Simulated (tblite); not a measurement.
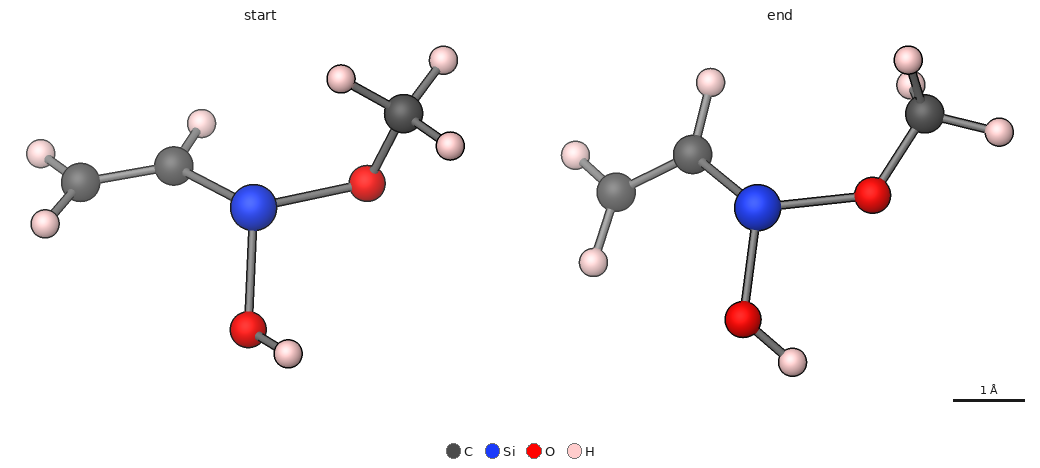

The structure of C3H7O2Si (multiplicity 2) before (left) and after (right) a relaxation, at one scale.

A ball-and-stick model, seen at a tilt.

Computed with tblite 0.8.0, GFN2-xTB geometry optimisation, gas phase. 

What changed between the two?

The energy falls by 91.0 kJ/mol in 130 geometry steps. The largest move after the best rigid fit is that of an H atom, 1.06 Å. Largest moves by element: H 1.06 Å, O 0.98 Å, Si 0.46 Å, C 0.39 Å. Among the contacts that change: O–Si 1.737 → 1.620 Å, O–Si 1.739 → 1.641 Å, C–Si 1.816 → 1.861 Å, H–O 0.995 → 0.959 Å. Among the angles between lasting bonds that change: Si–O–C 107.0° → 128.4°, C–Si–O 106.7° → 116.1°, Si–O–H 110.6° → 119.3°. Among other motions, groups turn about O–Si by about 85°, C–O by about 80°, O–Si by about 55°. Cost: 0.73 s on 1 thread of Arm Neoverse V1 (shared host).
